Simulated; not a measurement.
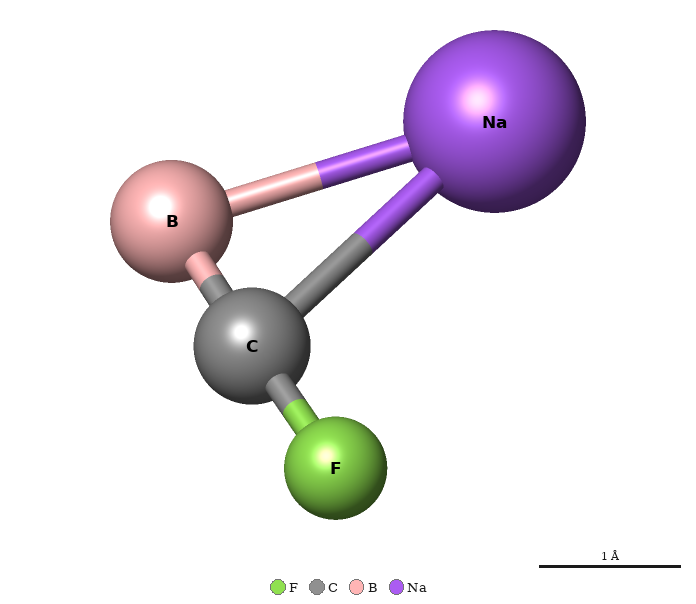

Ball-and-stick drawing of a structure. Every bond is drawn as one stick, whatever its order.

State: neutral, doublet. Computed geometry: PBE0-D4/def2-TZVP optimisation. No frequency run is at hand to confirm it as a minimum.

Give the formula.

Answer. CBFNa, 4 atoms: 1 carbon, 1 boron, 1 fluorine and 1 sodium.

How many atoms are distinct by symmetry?

Answer. 4: 1 F, 1 C, 1 B, 1 Na.

How many bonds of each kind are drawn?

Answer. 1 C–F, 1 B–Na, 1 C–B, 1 C–Na. Sticks follow a distance rule.

Give the symmetry (Schoenflies symbol).

Answer. Cs.

More results for the same structure follow; atom numbers are the same in all pictures, views and colours differ.

### Geometry

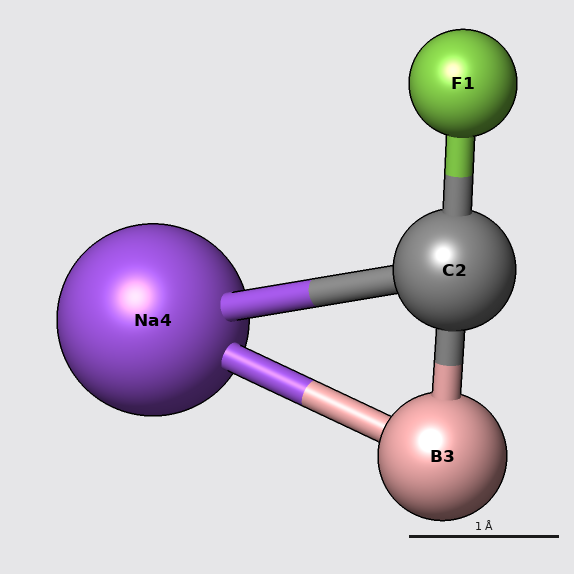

Numbered structure. No frequency run is at hand to confirm it as a minimum.

How are the neighbours of atom 2 arranged?

Answer. C2 has 3 neighbours (F1 at 1.31, B3 at 1.32, Na4 at 2.55 Å); the arrangement is T-shaped.

What is the dihedral angle F1–C2–Na4–B3?

Answer. 180° in size, that is anti.

### Dipole moment

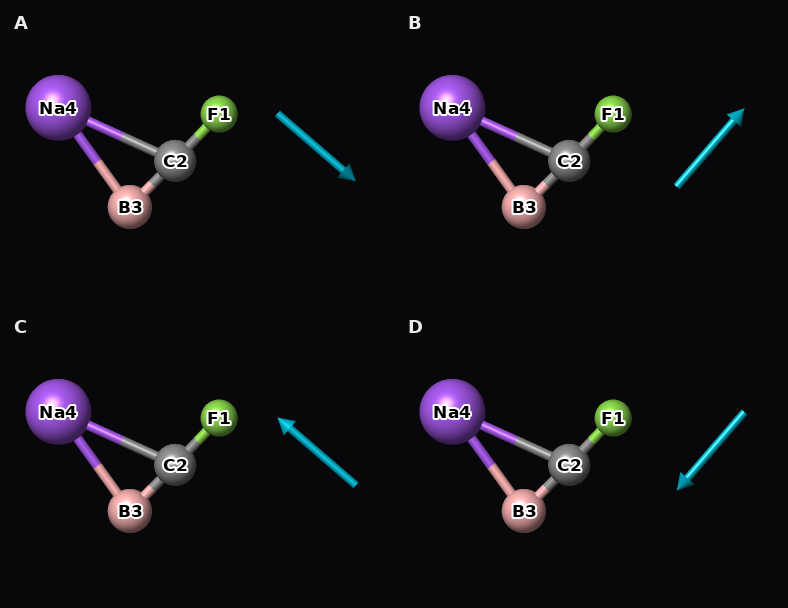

The same molecule four times, each with an arrow. No frequency run is at hand to confirm it as a minimum. Method: UKS PBE0-D4/def2-TZVP.

Which arrow points along the dipole moment, from the negative to the positive end?

Answer. C. The dipole moment is 7.59 D; it points from the side of F1, C2, B3 to the side of Na4 (the outermost atoms at the two ends).

### Electronic properties

No frequency run is at hand to confirm it as a minimum. Level of theory: UKS ωB97M-V/def2-TZVPP.

Estimate the ⟨S²⟩ of the determinant.

Answer. 0.761.

### Charges

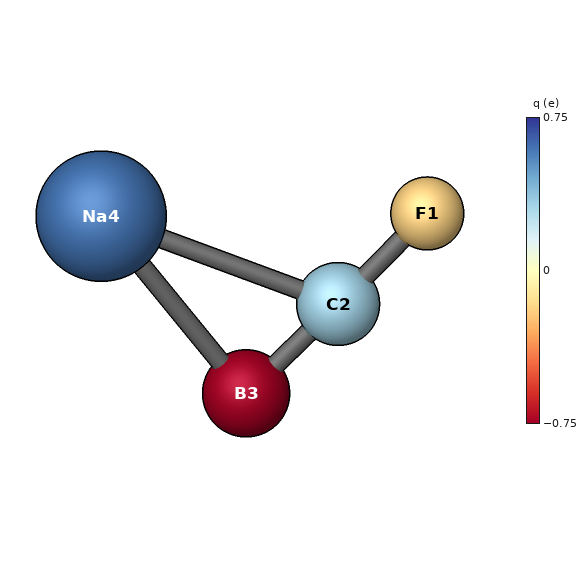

Atoms are coloured by their Mulliken charges. No frequency run is at hand to confirm it as a minimum. Method: UKS PBE0-D4/def2-TZVP.

List the Mulliken charges.

```tsv
atom	value (e)
F1	−0.18
C2	0.32
B3	−0.74
Na4	0.60
```

Mulliken values depend strongly on the basis set and can even reverse the polarity of a bond.

Wall time of the runs with 4 atoms in the input: wB97M-V/def2-TZVPP, 29 s; PBE0-D4/def2-TZVP relaxation, 46 s. They ran on 2 threads of Arm Neoverse V1. Launch command: `dft run in.yaml --threads 2 --pin off --events-out ev --progress --plain --max-ram 4352MiB`. The times give a sense of scale, and aren't a controlled comparison. The hosts were shared with other jobs. The program was a development build.
